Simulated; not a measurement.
Ta4W: geometry relaxation

System: Ta4W (R-3m, 5 atoms in the cell).
Method: DFT, PBE, plane waves, norm-conserving potentials.

The structure was made by a generator, so it may or may not be a known phase.

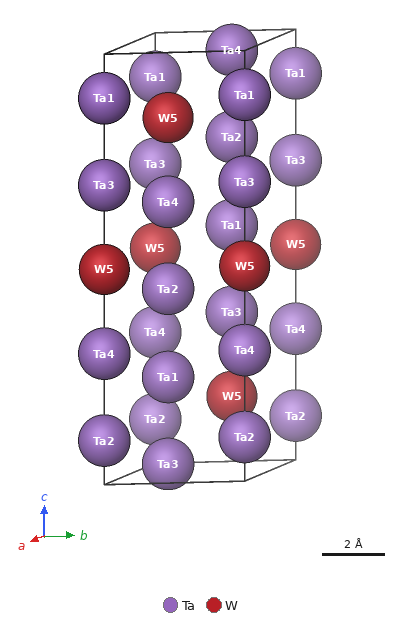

*The starting structure (spheres-only view of the cell 3 times as large as that of the calculation, set on its symmetry axes, seen slightly off an axis; atoms are numbered from 1 in the order of the input).*

### The input
```yaml
crystal:
  lattice:
    - [2.3230572, 1.3412177, 4.7545499]
    - [-2.3230572, 1.3412177, 4.7545499]
    - [0.0, -2.6824354, 4.7545499]
  atoms:
    - { symbol: Ta, position: [0.897513, 0.897513, 0.897513] }
    - { symbol: Ta, position: [0.102487, 0.102487, 0.102487] }
    - { symbol: Ta, position: [0.69561, 0.69561, 0.69561] }
    - { symbol: Ta, position: [0.30439, 0.30439, 0.30439] }
    - { symbol: W, position: [0.5, 0.5, 0.5] }
kpoints:
  mp_grid: { grid: [12, 12, 12] }
hamiltonian:
  xc: pbe
  pseudopotentials: { kind: nc }
scf:
  occupations: { method: gaussian, width: 0.1 }
  algorithm: direct_min
output:
  forces: true
  eigenvalues: true
  stress: true
relax:
  adjacent_minimum: "off"
  f_tol: 0.01
  max_steps: 80
  cell: { stress_tol: 0.05 }
magnetization:
  spin_polarized: true
```

Run as:
```bash
dft run input.yaml --threads 1 --pin off --max-ram 3072MiB --backend cpu --events-out ev --progress --plain --runs-dir out
```

### Log
```
Engine: dft, x86_64-unknown-linux-gnu
Pseudopotentials: kind: nc
Pseudopotential: Ta, nc, valence charge 27, recommended cutoff 1000 eV (normal), Ta.nc.paw
Pseudopotential: W, nc, valence charge 14, recommended cutoff 1006.821291 eV (normal), W.nc.paw (PseudoDojo's, or run here from an input of PseudoDojo's: the run reads no file of this project's for it)
Functional definition: PBE
  parameter kappa = 0.804
  parameter beta = 0.06672455060314922
  exchange = pbe_x(kappa = kappa, mu = beta*pi^2/3)
  correlation = pbe_c(beta = beta)
Error: memory limit exceeded: the `cold-start seed` phase needs 3.10 GiB against the run's memory maximum of 3.00 GiB; largest carriers: wavefunctions 2.69 GiB, unmodelled-tail allowance 0.28 GiB, plane-wave basis 0.08 GiB, ion tables 0.04 GiB, trial-orbital tables 0.01 GiB; this run sums exchange and correlation above basis.xc_grid: 1 (its plan line states the level, which a resume's fixed deck keeps): xc box scratch, where this phase holds it, is freed by typing basis.xc_grid: 1 where that is served, the dense box, on which forces and the stress change with where the atoms sit on the grid; above 1 it holds sets of fields, each of the dense FFT grid's size, one where xc_sum_sets_ram_shed is told, and more where that grid is small for the threads, which a lower --threads can ease, or where more sets divide its points along the first axis more evenly among the threads; basis.xc_grid: 2 can take less where it holds more than four sets; beside a kernel that the sum folds it holds no such fields, which stand under nonlocal-correlation fold; on files that bring a core charge a lower level frees more under converged xc re-evaluation or converged xc re-evaluation excess, where this phase holds it, and far more under ion tables or, behind the SCF, source scf tables, which hold that charge on the exchange–correlation grid, the cube of the level in points for each point of the dense grid (where the key is left out runs that use forces, runs that use the stress, dielectric runs by a finite field, finite-displacement phonons, runs of phonons.displacement_patterns under a GGA or a meta-GGA, phonons by method: dfpt, dielectric runs by the response, runs on support functions, runs on PAW files under a meta-GGA or a hybrid on one, runs at kind: all_electron or under a hybrid on a GGA, runs under a text's formulas of a gradient, and runs on PAW files that evaluate rPW86 or Becke's exchange or LYP's correlation can take a finer level, which can go by the root key accuracy; a number is taken as typed; a frozen pass over a finer state takes that state's level too); a lower level also moves a phonon response's frequencies, a U that a linear-response series measures and a field's Born charges, by the response (dielectric, § Limitations, in the input reference) or by a finite field; with basis.ecutrho_ratio left out a phonons.method: dfpt run under a GGA can take a denser grid at level 1, and more memory; under checkpoint.post_process_only, output.atomic_orbital_hamiltonian's pass stands at its saved state's level: that level is lowered only in the run that saves the state, and a lower --threads takes less chiefly on a dense grid that is small for the threads; a later phase of this entry needs more than this one; wavefunction blocks cannot be spilled: the run varies the cell
with nothing else changed it takes a maximum of at least 3.11 GiB, with nothing to spare, and 3.42 GiB leaves up to a tenth: --max-ram 3.42GiB where that set the maximum, else more of the term that did, and with no share typed, where 3.42 GiB is over 0.88 of the host's memory or its container's limit, a share of 0.88 or more that holds the maximum too (--max-ram-frac F), where one does; The budget is ten elevenths of this run's memory maximum, which was set by `override`, `--max-ram`. Only more of that lifts it, as far as the next of its terms, where there is one: `probe`, the memory found free on the host or within its container's limit (plus what this process already holds); `hard-limit-fraction`, `--max-ram-frac`'s share of the host's memory or its container's limit, at most the whole. Or run on fewer --threads (every phase holds memory for each worker), or reduce the deck (k-points, bands, cutoff, basis.xc_grid; a resume cannot: its deck is fixed); --dry-run prints the memory plan (there is none under scf.eigensolver.kind: dense, nor of a phonons: deck that is refused for the q-mesh of its integrals; under relax.cell it leaves out what runs after the relaxation; the manual's page Python interface lists what else it leaves out, under The engine at run.memory_plan())
```

### Outcome

- outcome: refused by the program
- space group (tolerance 0.01 Å): R-3m (166)
- hardware: 1 thread of Intel Xeon @ 2.90GHz (Ice Lake), 192 GiB of memory available, shared host

### Diagnosis

Settings chosen away from the usual ones: hamiltonian.pseudopotentials set to {"kind": "nc"}; magnetization set to {"spin_polarized": true}; scf.algorithm set to direct_min; basis.ecutwfc removed. The program refused the input: “memory limit exceeded: the `cold-start seed` phase needs 3.10 GiB against the run's memory maximum of 3.00 GiB; largest carriers: wavefunctions 2.69 GiB, unmodelled-tail allowance 0.28 GiB, plane-wave basis 0.08 GiB, ion tables 0.04 GiB, trial-orbital tables 0.01 GiB …”

Time and hardware: the run behind this (5 atoms in its input) lasted 4.1 s of wall time on one thread of Intel Xeon Platinum 8375C (Ice Lake). The machine was shared with other jobs. The program was a development build.
